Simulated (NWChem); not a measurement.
Single-point calculation, with input and output: BHOF$_{2}$

- system: BHOF$_{2}$, multiplicity 3
- method: HF/def2-SVPD, UHF (NWChem 7.3.0)

The geometry is that of the parent species in another charge or spin state. The geometry comes from this level: PBE0-D4/def2-TZVP.

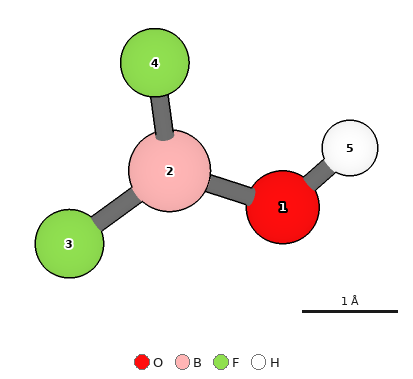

*The structure as given in the input (ball-and-stick view, seen at an oblique angle; atoms are numbered from 1 in the order of the input).*

## Input
```
start test
title "BF2HO"
memory stack 880 mb heap 220 mb global 1100 mb
charge 0

geometry noautosym nocenter noautoz
O     0.038630    1.000750    0.174310
B     0.105760   -0.342460    0.137210
F     0.731030   -0.986880    1.100700
F    -0.439530   -1.051930   -0.843330
H    -0.435890    1.380520   -0.568880
end

basis spherical bse
* library def2-SVPD
end

scf
triplet
uhf
thresh 1e-08
maxiter 80
print low
end

task scf
```

Run on 1 thread of Intel Xeon @ 2.60GHz (Ice Lake), 24 GiB of memory available, shared host.

Launch command:
```bash
nwchem test.nw > test.out
```

## Log
```
Northwest Computational Chemistry Package (NWChem) 7.3.0
             --------------------------------------------------------

           Job information
           ---------------

    nwchem branch   = 7.3.0
    use scalapack   = T
    input           = test.nw
    prefix          = test.
    data base       = ./test.db
    status          = startup
    nproc           =        1

           Memory information
           ------------------

    heap     =     28835838 doubles =      220.0 Mbytes
    stack    =    115343355 doubles =      880.0 Mbytes
    global   =    144179200 doubles =     1100.0 Mbytes (distinct from heap & stack)
    total    =    288358393 doubles =     2200.0 Mbytes
    verify   = yes
    hardfail = no

           Directory information
           ---------------------

  0 permanent = .
  0 scratch   = .

                                NWChem Input Module
                                -------------------

                                       BF2HO
                                       -----

 Scaling coordinates for geometry "geometry" by  1.889725989
 (inverse scale =  0.529177249)

                             Geometry "geometry" -> ""
                             -------------------------

 Output coordinates in angstroms (scale by  1.889725989 to convert to a.u.)

  No.       Tag          Charge          X              Y              Z
 ---- ---------------- ---------- -------------- -------------- --------------
    1 O                    8.0000     0.03863000     1.00075000     0.17431000
    2 B                    5.0000     0.10576000    -0.34246000     0.13721000
    3 F                    9.0000     0.73103000    -0.98688000     1.10070000
    4 F                    9.0000    -0.43953000    -1.05193000    -0.84333000
    5 H                    1.0000    -0.43589000     1.38052000    -0.56888000

      Atomic Mass
      -----------

      O                 15.994910
      B                 11.009310
      F                 18.998400
      H                  1.007825

 Effective nuclear repulsion energy (a.u.)     112.7256068823

            Nuclear Dipole moment (a.u.)
            ----------------------------
        X                 Y               Z
 ---------------- ---------------- ----------------
     5.7172714921   -20.1729572089     7.2338332898

            XYZ format geometry
            -------------------
     5
 geometry
 O                     0.03863000     1.00075000     0.17431000
 B                     0.10576000    -0.34246000     0.13721000
 F                     0.73103000    -0.98688000     1.10070000
 F                    -0.43953000    -1.05193000    -0.84333000
 H                    -0.43589000     1.38052000    -0.56888000

 ==============================================================================
                                internuclear distances
 ------------------------------------------------------------------------------
       center one      |      center two      | atomic units |  angstroms
 ------------------------------------------------------------------------------
    2 B                |   1 O                |     2.54243  |     1.34540
    3 F                |   2 B                |     2.48881  |     1.31702
    4 F                |   2 B                |     2.50853  |     1.32746
    5 H                |   1 O                |     1.81426  |     0.96007
 ------------------------------------------------------------------------------
                         number of included internuclear distances:          4
 ==============================================================================

 ==============================================================================
                                 internuclear angles
 ------------------------------------------------------------------------------
        center 1       |       center 2       |       center 3       |  degrees
 ------------------------------------------------------------------------------
    2 B                |   1 O                |   5 H                |   113.47
    1 O                |   2 B                |   3 F                |   119.47
    1 O                |   2 B                |   4 F                |   122.24
    3 F                |   2 B                |   4 F                |   118.29
 ------------------------------------------------------------------------------
                            number of included internuclear angles:          4
 ==============================================================================

 Summary of "ao basis" -> "" (spherical)
 ------------------------------------------------------------------------------
       Tag                 Description            Shells   Functions and Types
 ---------------- ------------------------------  ------  ---------------------
 *                         def2-SVPD                  on all atoms

                      Basis "ao basis" -> "ao basis" (spherical)
                      -----
  [basis functions not shown]

 Summary of "ao basis" -> "ao basis" (spherical)
 ------------------------------------------------------------------------------
       Tag                 Description            Shells   Functions and Types
 ---------------- ------------------------------  ------  ---------------------
 O                         def2-SVPD                 9       23   4s3p2d
 B                         def2-SVPD                 8       20   4s2p2d
 F                         def2-SVPD                 9       23   4s3p2d
 H                         def2-SVPD                 4        8   2s2p

                                 NWChem SCF Module
                                 -----------------

                                       BF2HO

  ao basis        = "ao basis"
  functions       =    97
  atoms           =     5
  alpha electrons =    17
  beta  electrons =    15
  charge          =   0.00
  wavefunction    = UHF
  input vectors   = atomic
  output vectors  = ./test.movecs
  use symmetry    = F
  symmetry adapt  = F

 Forming initial guess at       0.0s

 Starting SCF solution at       0.3s

       Final UHF  results
       ------------------

         Total SCF energy =   -298.672083320994
      One electron energy =   -635.983577424070
      Two electron energy =    224.585887220801
 Nuclear repulsion energy =    112.725606882276

                       Sz =      1.0000
                 Sz(Sz+1) =      2.0000
                      S^2 =      2.0057

        Time for solution =     24.7s

 Task  times  cpu:       25.0s     wall:       25.0s
 Total times  cpu:       25.0s     wall:       25.0s
```

## Key numbers

- outcome: converged
- total energy: −298.672083 hartree
- basis functions: 97
- ⟨S²⟩: 2.006
- wall time: 26 s
- peak memory: 0.099 GiB
